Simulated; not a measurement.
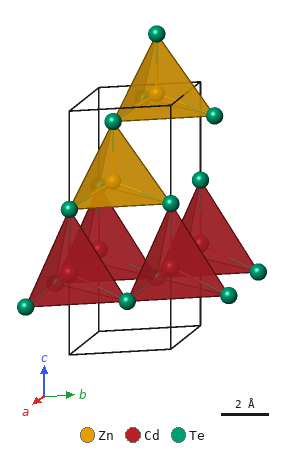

A crystal of Zn2CdTe3 (a generated structure, set up in P3m1), before the relaxation. A polyhedral model of the cell of the calculation, seen slightly off an axis.

Method: DFT PBE, scalar-relativistic, plane waves, PAW.

The input:
```yaml
crystal:
  lattice:
    - [4.5224153936, 0.0, 0.0]
    - [-2.2612076968, 3.9165266173, 0.0]
    - [0.0, 0.0, 10.860930529]
  atoms:
    - { symbol: Zn, position: [0.3333333333, 0.6666666667, 0.9923095179] }
    - { symbol: Zn, position: [0.6666666667, 0.3333333333, 0.6718216278] }
    - { symbol: Cd, position: [0.0, 0.0, 0.3358956934] }
    - { symbol: Te, position: [0.3333333333, 0.6666666667, 0.2362504654] }
    - { symbol: Te, position: [0.0, 0.0, 0.5968927169] }
    - { symbol: Te, position: [0.6666666667, 0.3333333333, 0.9168299787] }
basis:
  ecutwfc: 420
kpoints:
  mp_grid: { grid: [6, 6, 4] }
hamiltonian:
  xc: pbe
scf:
  occupations: { method: gaussian, width: 0.02 }
output:
  forces: true
  stress: true
  eigenvalues: true
relax:
  adjacent_minimum: "off"
  f_tol: 0.01
  max_steps: 80
  cell: { stress_tol: 0.05 }
```

Launched with:
```bash
dft run input.yaml --threads 1 --pin off --max-ram 2560MiB --backend cpu --events-out ev --progress --plain --runs-dir out
```

Where does the relaxation end?

The energy falls by 2.7 meV per atom in 3 accepted moves (4 points after the start). Largest force component: 0.092 eV/Å at the start, 0.0061 eV/Å at the end. The pressure goes from −0.42 to −0.02 GPa. The SCF was repeated once at an unchanged geometry on a basis and grid sized afresh for the cell, which shifted the energy by 0.1 meV per atom at most. The atom that moves furthest relative to the cell is Te5 (0.013 Å along −c). Largest moves by element: Te 0.013 Å, Cd 0.011 Å, Zn 0.011 Å. Cell: a = b 4.522 → 4.468 Å (−1.2 %), c 10.861 → 11.001 Å (+1.3 %). Volume −1.1 %. Among the contacts that change: Zn1–Te6 2.737 → 2.713 Å, Zn1–Te4 2.649 → 2.670 Å, Zn2–Te5 2.735 → 2.715 Å, Zn2–Te6 2.661 → 2.679 Å. The space group stays P3m1 (No. 156). The run took 110 s on 1 thread of Arm Neoverse V2 (shared host), peak memory 0.53 GiB.

Final geometry:

```xyz
6
Lattice="4.4679 0.0000 0.0000 -2.2339 3.8693 0.0000 0.0000 0.0000 11.0009" Properties=species:S:1:pos:R:3 pbc="T T T"
Zn    0.0000    2.5795   10.9211
Zn    2.2339    1.2898    7.4015
Cd    0.0000    0.0000    3.7065
Te    0.0000    2.5795    2.5906
Te    0.0000    0.0000    6.5535
Te    2.2339    1.2898   10.0801
```

The end point in the same view:

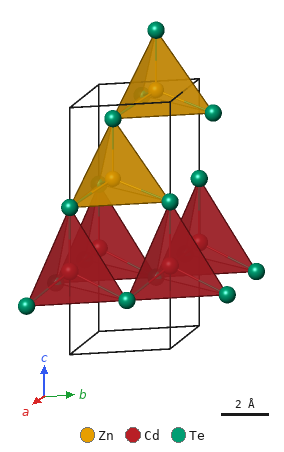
